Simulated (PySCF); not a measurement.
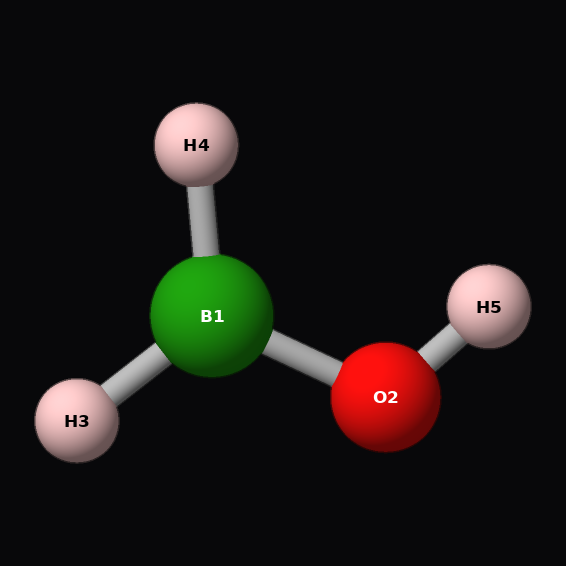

The questions are on isotropic NMR shieldings of the H atoms. The geometry was computed by an optimisation with PBE0-D3(BJ)/def2-TZVP. No frequency run is at hand to confirm it as a minimum. Level of theory: GIAO WP04/pcSseg-2 NMR shielding, non-relativistic, IEF-PCM chloroform (PySCF 2.14.0).

Give the isotropic NMR shieldings of the H atoms atom by atom.

| atom | σ (ppm) |
| --- | --- |
| H3 | 27.27 |
| H4 | 27.07 |
| H5 | 25.20 |

Time and hardware: the WP04/pcSseg-2 NMR shielding run behind this (5 atoms in its input) needed 2.4 s (wall time) on one thread of AMD EPYC 7R43, with a peak memory of 0.4 GiB. The host was shared, so the time is rough.
